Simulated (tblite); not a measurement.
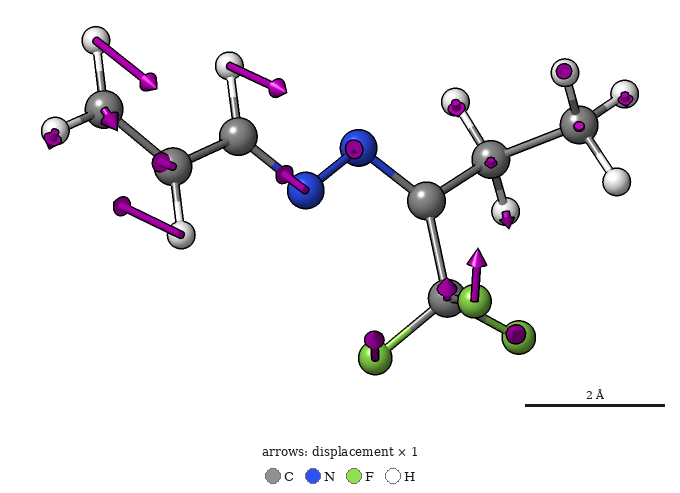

This is a relaxation of C$_{7}$H$_{9}$F$_{3}$N$_{2}$. The starting structure is drawn; purple arrows show the displacements, at their true length. The two geometries are superimposed by the best rigid fit.

Style: ball-and-stick. Shown at a tilt.

These are results of GFN2-xTB geometry optimisation, gas phase in tblite 0.8.0, not measurements. 

> Which element moves most?

Hydrogen: up to 1.98 Å, against 0.87 Å for nitrogen.

> What did the optimiser do to the structure, and how much energy did it gain?

The energy falls by 0.779 eV in 146 geometry steps. The atom that moves furthest after the best rigid fit is an H atom (1.98 Å). Largest moves by element: H 1.98 Å, N 0.87 Å, F 0.83 Å, C 0.64 Å. Among the contacts that change: N–N 1.387 → 1.266 Å, C–N 1.308 → 1.269 Å, C–F 1.375 → 1.340 Å, C–C 1.464 → 1.440 Å. Among the angles between lasting bonds that change: C–N–N 111.1° → 133.3°, N–N–C 112.3° → 131.8°, N–C–C 125.7° → 121.2°. Among other motions, groups turn about N–N by about 80°.
